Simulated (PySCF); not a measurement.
# Geometry relaxation, with input and output: CHBFLi

System: CHBFLi.
Method: RKS PBE-D4/def2-SVP, density fitting (PySCF 2.14.0).

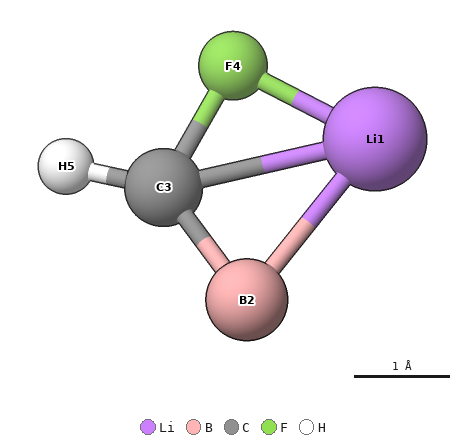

The starting structure (ball-and-stick view, seen at a tilt; atoms are numbered from 1 in the order of the input). Sticks mark near contacts. Bond lengths as drawn: B–C 1.60 Å, B–Li 2.22 Å, C–F 1.50 Å, C–H 1.10 Å, C–Li 2.29 Å and F–Li 1.74 Å.

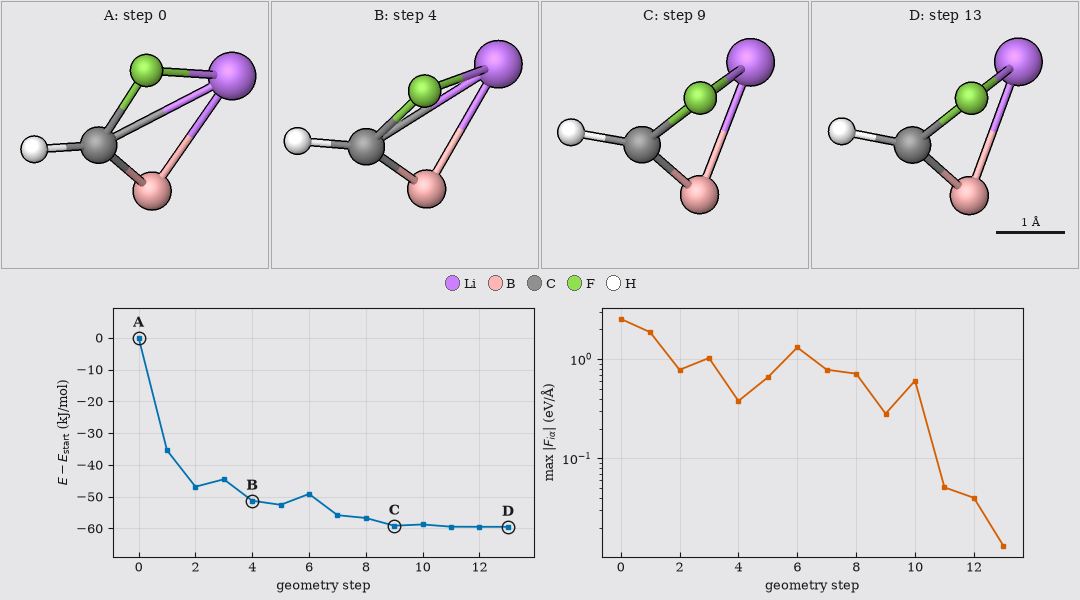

Frames of the relaxation (ball-and-stick view, seen at a tilt) above the curves, on which the letters mark them (the first geometry is step 0 here and step 1 in the log).

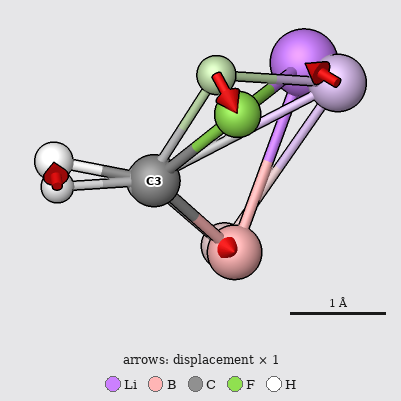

Start (faint) and end (solid) with the displacements as red arrows, at true length (ball-and-stick view, seen at a tilt). The two geometries are laid on each other by the best rigid fit. The largest move after the best rigid fit is that of F4, 0.52 Å. Largest moves by element: F 0.52 Å, Li 0.48 Å, H 0.39 Å, B 0.31 Å, C 0.06 Å. Among the contacts that change: Li1–C3 2.288 → 2.132 Å, Li1–F4 1.737 → 1.872 Å, B2–C3 1.601 → 1.472 Å, Li1–B2 2.218 → 2.136 Å. Among the angles that change: Li1–C3–H5 151.9° → 132.6°, Li1–F4–C3 89.5° → 78.4°, B2–Li1–F4 82.5° → 72.1°. After 13 geometry steps the energy has fallen by 59.5 kJ/mol. Largest force component: 2.5 eV/Å at the start, 0.013 eV/Å at the end. (Atoms are counted from 1 in the order of the input.)

These pictures come from the run below.

**Input file**
```python
import json, numpy as np
from pyscf import gto, scf, dft, mp, cc
EV, BOHR = 27.211386245988, 0.529177210903
mol = gto.M(atom="""
Li -0.745357 -1.510216 0.255483
B -0.877973 0.534831 1.103726
C 0.217901 0.540264 -0.063836
F 0.532436 -0.794460 -0.678487
H 0.872994 1.229581 -0.616885
""", basis="def2-svp", charge=0, spin=0, max_memory=4335, verbose=0)
def mean_field(mol, dm=None):
    mf = dft.RKS(mol, xc="pbe").density_fit()
    mf.conv_tol = 1e-9; mf.grids.level = 4
    mf.kernel(dm0=dm)
    if not mf.converged: mf = mf.newton().run(mf.mo_coeff, mf.mo_occ)
    assert mf.converged
    return mf
def d4(mol):
    from pyscf.dispersion.dftd4 import DFTD4Dispersion
    real = gto.M(atom=[(mol.atom_pure_symbol(i), mol.atom_coord(i)) for i in range(5)], unit='B', charge=mol.charge, spin=None, basis='def2-svp', verbose=0)
    r = DFTD4Dispersion(real, xc="pbe", atm=True).get_dispersion(grad=True); return r["energy"], r["gradient"]
def energy_and_gradient(mol, dm=None):
    mf = mean_field(mol, dm); e, g = d4(mol)
    return mf, (mf.e_tot + e) * EV, (mf.nuc_grad_method().kernel()[:5] + g) * EV / BOHR
out = {}
# rational-function steps on a BFGS-updated Hessian; the first Hessian (eV/A^2) comes from GFN2-xTB
H = np.load("h0.npy"); x = mol.atom_coords(unit="A").ravel(); dm = old = None; trust = 0.2; steps = []
for it in range(90):
    mol.set_geom_(x.reshape(-1, 3), unit="A"); mf, e, g = energy_and_gradient(mol, dm); g = g.ravel(); dm = mf.make_rdm1()
    print(f"relax step {it + 1}: E = {e:.6f} eV, largest force component {abs(g).max():.4f} eV/A", flush=True); steps.append([e, x.reshape(-1, 3).tolist(), (-g).reshape(-1, 3).tolist()])
    if abs(g).max() < 0.03: out['converged'] = True; break
    if old is not None:
        s, z = x - old[0], g - old[1]
        if s @ z > 1e-8: H = H + np.outer(z, z) / (s @ z) - np.outer(H @ s, H @ s) / (s @ H @ s)
        trust = max(0.03, trust / 2) if e > old[2] + 1e-4 else min(0.35, trust * 1.3)
    w, V = np.linalg.eigh(H); w = np.maximum(abs(w), 0.08); f = V.T @ g; M = np.diag(np.append(w, 0.0)); M[-1, :-1] = M[:-1, -1] = f
    dx = V @ (-f / (w - np.linalg.eigvalsh(M)[0])); big = np.linalg.norm(dx.reshape(-1, 3), axis=1).max(); dx *= min(1, trust / big)
    old = (x, g, e); x = x + dx
out.update(energy=e, forces=steps[-1][2], positions=steps[-1][1], steps=steps)
out['s2'] = mf.spin_square()[0]; out['nelec'] = mol.nelec
print(f"Total energy {out['energy']:.6f} eV, <S^2> {out['s2']:.4f}")
json.dump(out, open("out.json", "w"), default=float)
```

Run as:
```bash
OMP_NUM_THREADS=2 python run.py
```

**Log**
```
relax step 1: E = -4637.764264 eV, largest force component 2.5465 eV/A
relax step 2: E = -4638.131520 eV, largest force component 1.8692 eV/A
relax step 3: E = -4638.249962 eV, largest force component 0.7805 eV/A
relax step 4: E = -4638.225816 eV, largest force component 1.0270 eV/A
relax step 5: E = -4638.295777 eV, largest force component 0.3790 eV/A
relax step 6: E = -4638.308996 eV, largest force component 0.6562 eV/A
relax step 7: E = -4638.273550 eV, largest force component 1.3117 eV/A
relax step 8: E = -4638.342846 eV, largest force component 0.7826 eV/A
relax step 9: E = -4638.351988 eV, largest force component 0.7136 eV/A
relax step 10: E = -4638.377150 eV, largest force component 0.2823 eV/A
relax step 11: E = -4638.373098 eV, largest force component 0.6070 eV/A
relax step 12: E = -4638.380424 eV, largest force component 0.0511 eV/A
relax step 13: E = -4638.380717 eV, largest force component 0.0401 eV/A
relax step 14: E = -4638.380824 eV, largest force component 0.0132 eV/A
Total energy -4638.380824 eV, <S^2> 0.0000
```

**Trajectory as extended XYZ (Å, eV, eV/Å), 14 frames, from step=1 to step=14**
```
5
Properties=species:S:1:pos:R:3:forces:R:3 step=1 energy=-4637.76426
Li   -0.7454   -1.5102    0.2555   -0.4263   0.0603   0.2845
B    -0.8780    0.5348    1.1037    2.3515  -0.5515  -2.5465
C     0.2179    0.5403   -0.0638   -1.7772  -0.1182   1.8052
F     0.5324   -0.7945   -0.6785   -0.0433   0.2701   0.3543
H     0.8730    1.2296   -0.6169   -0.1019   0.3355   0.0989
5
Properties=species:S:1:pos:R:3:forces:R:3 step=2 energy=-4638.13152
Li   -0.8416   -1.5181    0.2819   -0.2669  -0.1233   0.0710
B    -0.7435    0.4561    0.9784   -1.2664  -0.5071   1.3992
C     0.2119    0.5454   -0.0497    1.8145   0.7753  -1.8692
F     0.5520   -0.7715   -0.6087   -0.0450  -0.1042   0.2452
H     0.8232    1.2854   -0.6044   -0.2333  -0.0395   0.1535
5
Properties=species:S:1:pos:R:3:forces:R:3 step=3 energy=-4638.24996
Li   -0.9261   -1.5338    0.1525    0.0058   0.0415  -0.1727
B    -0.6833    0.3050    1.0811    0.7805   0.2330  -0.6861
C     0.2415    0.5749   -0.0530   -0.6437   0.4079   0.5192
F     0.6783   -0.7436   -0.5184    0.1120  -0.0749   0.0657
H     0.6998    1.3945   -0.6680   -0.2528  -0.6075   0.2713
5
Properties=species:S:1:pos:R:3:forces:R:3 step=4 energy=-4638.22582
Li   -1.2174   -1.4152    0.0286    0.4838   0.5096   0.0427
B    -0.6601    0.4450    1.0337    0.1441  -0.3137  -0.2681
C     0.3176    0.5638   -0.0518   -0.3490  -1.0270   0.2618
F     0.7654   -0.8629   -0.2981   -0.4974   0.8991   0.1861
H     0.8132    1.2683   -0.7262    0.2204  -0.0678  -0.2224
5
Properties=species:S:1:pos:R:3:forces:R:3 step=5 energy=-4638.29578
Li   -1.1459   -1.4007    0.0599    0.2532   0.3790  -0.0039
B    -0.5894    0.4072    1.0998   -0.0873  -0.2011   0.0434
C     0.2965    0.5558   -0.0466   -0.2467  -0.3065   0.1596
F     0.6596   -0.8165   -0.4215   -0.0692  -0.1654   0.0881
H     0.8035    1.2546   -0.7080    0.1513   0.2917  -0.2880
5
Properties=species:S:1:pos:R:3:forces:R:3 step=6 energy=-4638.30900
Li   -0.9635   -1.3810    0.1808   -0.0985  -0.2579  -0.2674
B    -0.5975    0.3776    1.1058    0.0316   0.3096   0.3732
C     0.2252    0.5453   -0.0839    0.3914   0.1957  -0.6562
F     0.7243   -0.8203   -0.3896   -0.0138   0.2626   0.1212
H     0.6390    1.2738   -0.8315   -0.3131  -0.5075   0.4292
5
Properties=species:S:1:pos:R:3:forces:R:3 step=7 energy=-4638.27355
Li   -1.0387   -1.3194    0.0577    0.0665   0.2247   0.0159
B    -0.4012    0.3256    1.3066    0.5675   0.2562  -1.3117
C     0.2321    0.5280   -0.0590   -0.2802   0.6996   0.2031
F     0.6789   -0.8108   -0.4417    0.1715  -0.2515  -0.0900
H     0.5538    1.2718   -0.8846   -0.5256  -0.9305   1.1844
5
Properties=species:S:1:pos:R:3:forces:R:3 step=8 energy=-4638.34285
Li   -1.0891   -1.2988   -0.0563    0.1937   0.3160   0.0697
B    -0.4680    0.3332    1.2648    0.2908   0.0177  -0.7826
C     0.2402    0.5208   -0.0384   -0.3507  -0.1182   0.6670
F     0.7079   -0.8080   -0.4223    0.0165  -0.3011  -0.0123
H     0.6326    1.2483   -0.7678   -0.1510   0.0831   0.0547
5
Properties=species:S:1:pos:R:3:forces:R:3 step=9 energy=-4638.35199
Li   -0.9670   -1.3126    0.0517   -0.1070  -0.1727  -0.1627
B    -0.5664    0.3864    1.1482   -0.2933   0.0723   0.7096
C     0.2100    0.5115   -0.0675    0.5740  -0.0614  -0.7137
F     0.7777   -0.8296   -0.3495   -0.0887   0.3608   0.1008
H     0.5588    1.2419   -0.8223   -0.0879  -0.2021   0.0643
5
Properties=species:S:1:pos:R:3:forces:R:3 step=10 energy=-4638.37715
Li   -1.0567   -1.2490   -0.0968    0.0833   0.0310  -0.0274
B    -0.5255    0.3376    1.2150   -0.1049  -0.0087   0.1606
C     0.2310    0.4818   -0.0315    0.2143   0.1154  -0.2823
F     0.7831   -0.8278   -0.3678   -0.0877  -0.0452   0.0307
H     0.5677    1.2297   -0.7749   -0.1035  -0.0938   0.1180
5
Properties=species:S:1:pos:R:3:forces:R:3 step=11 energy=-4638.37310
Li   -1.0430   -1.2321   -0.0513   -0.0865  -0.0330  -0.0310
B    -0.4883    0.3704    1.2358    0.1912   0.0393  -0.3396
C     0.2318    0.4744   -0.0577   -0.2046  -0.1461   0.6070
F     0.7364   -0.8547   -0.3886    0.0745  -0.0981   0.0053
H     0.5774    1.1934   -0.8035    0.0251   0.2375  -0.2422
5
Properties=species:S:1:pos:R:3:forces:R:3 step=12 energy=-4638.38042
Li   -1.0395   -1.2419   -0.1120    0.0205   0.0155   0.0003
B    -0.5082    0.3357    1.2307   -0.0175  -0.0076  -0.0076
C     0.2343    0.4745   -0.0321    0.0511   0.0255  -0.0010
F     0.7770   -0.8386   -0.3732   -0.0192  -0.0255   0.0005
H     0.5547    1.2199   -0.7783   -0.0333  -0.0094   0.0072
5
Properties=species:S:1:pos:R:3:forces:R:3 step=13 energy=-4638.38072
Li   -1.0325   -1.2447   -0.1122    0.0033   0.0065  -0.0001
B    -0.5051    0.3337    1.2286   -0.0193  -0.0063   0.0143
C     0.2406    0.4696   -0.0319    0.0401   0.0365  -0.0269
F     0.7790   -0.8451   -0.3734    0.0005  -0.0177  -0.0028
H     0.5547    1.2139   -0.7824   -0.0231  -0.0206   0.0151
5
Properties=species:S:1:pos:R:3:forces:R:3 step=14 energy=-4638.38082
Li   -1.0243   -1.2462   -0.1218   -0.0022  -0.0075   0.0003
B    -0.4983    0.3247    1.2274   -0.0026   0.0005   0.0016
C     0.2511    0.4598   -0.0318    0.0100  -0.0015  -0.0006
F     0.7892   -0.8560   -0.3736   -0.0058   0.0132  -0.0019
H     0.5561    1.2029   -0.7861    0.0020  -0.0066   0.0001
```

**Results in brief**

```tsv
quantity	value
outcome	converged
total energy	−4638.3808 eV
largest force (length of the vector) at the end	0.015 eV/Å
hardware	2 threads of AMD EPYC, 31 GiB of memory available, shared host
wall time	23 s (CPU time 45 s)
peak memory	0.57 GiB
```
